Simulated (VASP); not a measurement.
NaLaMnMoO₆: charges calculation

System: NaLaMnMoO₆ (Cm, 10 atoms in the cell).
Method: Kohn-Sham DFT of a periodic cell, PBE with TS, VASP PAW PBE potentials, recommended (VASP 6.6.1).

The structure was built on a prototype by a generator; it need not be a known phase.

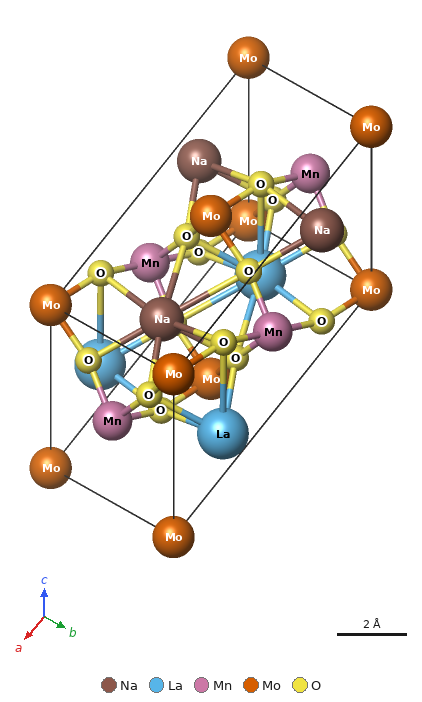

**Figure 1.** The input geometry (ball-and-stick view of the cell 2 times as large as that of the calculation, set on its symmetry axes, seen at an oblique angle). An atom can appear more than once, as a periodic image.

**What the run reported**

```json
{"quantity": "outcome", "value": "refused by the program"}
{"quantity": "space group (tolerance 0.01 Å)", "value": "Cm (8)"}
{"quantity": "hardware", "value": "4 threads of Intel Xeon (Sapphire Rapids), 128 GiB of memory available, shared host"}
```

The program refused the input: “Error: missing parameters C6 for the following elements: La. Use flag VDW_C6 or VDW_C6au to define C6 for each atomic type in POSCAR! ---->  I REFUSE TO CONTINUE WITH THIS SICK JOB ... BYE!!! <----”

**INCAR**
```
SYSTEM = NaLaMnMoO6
PREC = Accurate
ENCUT = 520
EDIFF = 1E-6
ISMEAR = -1
SIGMA = 0.05
LREAL = .FALSE.
LASPH = .TRUE.
NELM = 120
ALGO = Fast
ISIF = 2
LWAVE = .FALSE.
LCHARG = .FALSE.
ISPIN = 2
MAGMOM = 0 0 4 1 0 0 0 0 0 0
LORBIT = 10
LMAXMIX = 6
GGA = PE
IVDW = 2
KPAR = 4
```

**KPOINTS**
```
regular mesh
0
G
  6 6 6
  0 0 0
```

**POSCAR**
```
NaLaMnMoO6
1.0
    4.7224200000     -2.7368800000      0.0020400000
    4.7224200000      2.7368800000      0.0020400000
   -3.1779600000      0.0000000000      4.4700000000
Na La Mn Mo O
1 1 1 1 6
Direct
    0.2502100000      0.2502100000      0.7445900000
    0.7511700000      0.7511700000      0.2570700000
    0.4991800000      0.4991800000      0.4991700000
    0.0011000000      0.0011000000      0.0011400000
    0.2850300000      0.7810600000      0.2852000000
    0.7810600000      0.2850300000      0.2852000000
    0.2518700000      0.2518700000      0.1877500000
    0.7477700000      0.7477700000      0.8112400000
    0.2188300000      0.7140700000      0.7152500000
    0.7140700000      0.2188300000      0.7152500000
```

Run as:
```bash
cat potpaw_PBE.64/Na_pv/POTCAR potpaw_PBE.64/La/POTCAR potpaw_PBE.64/Mn_pv/POTCAR potpaw_PBE.64/Mo_sv/POTCAR potpaw_PBE.64/O/POTCAR > POTCAR
mpirun -np 4 vasp_std > vasp.out
```

**Parts of OUTCAR**
```
SYSTEM = NaLaMnMoO6
   PREC = Accurate
   ENCUT = 520
   EDIFF = 1E-6
   ISMEAR = -1
   LREAL = .FALSE.
   LASPH = .TRUE.
   NELM = 120
   ISIF = 2
   ISPIN = 2
   LORBIT = 10
   GGA = PE
   IVDW = 2
```

Run time: the VASP run behind this (10 atoms in its input) lasted 4.7 s of wall time on 4 MPI ranks of Intel Xeon Platinum 8488C (Sapphire Rapids). The machine was shared with other jobs.
